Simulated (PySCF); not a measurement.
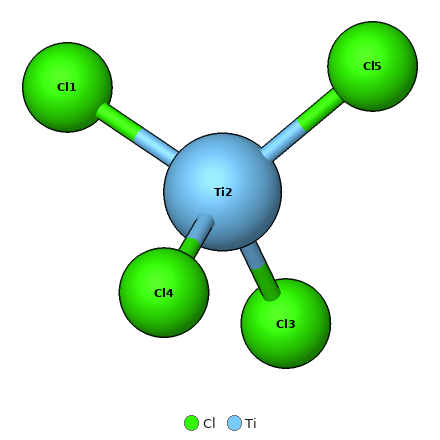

TiCl₄, SMILES [Cl][Ti]([Cl])([Cl])[Cl], singlet. Vertical core-electron binding energies by ΔSCF (SCAN, cc-pCVTZ on the ionised atom, pcseg-1 elsewhere, spin-free X2C; PySCF, at a PBE0-D3(BJ)/def2-SVP geometry (no frequency check)), gas phase, against the vacuum level. One atom of each kind was ionised; within a panel, areas follow the number of like atoms and 2j + 1 (2p levels are split by first-order spin-orbit coupling, an approximation), each panel is scaled alone, Gaussians of 0.4 eV full width. Only the regions named are shown.

Predict the Cl 2p and Cl 1s photoelectron lines.

Answer.
```csv
level,atoms,binding energy (eV)
Cl 2p1/2,"Cl1, Cl3, Cl4, Cl5",207.8
Cl 2p3/2,"Cl1, Cl3, Cl4, Cl5",206.2
Cl 1s,"Cl1, Cl3, Cl4, Cl5",2827.3
```

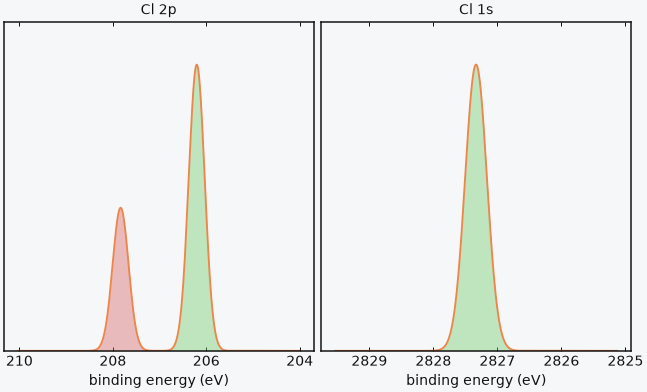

The PySCF run behind this (5 atoms in its input) took 16 s on one thread of Arm Neoverse N1, with a peak memory of 0.31 GiB. The host was shared, so the time is rough.
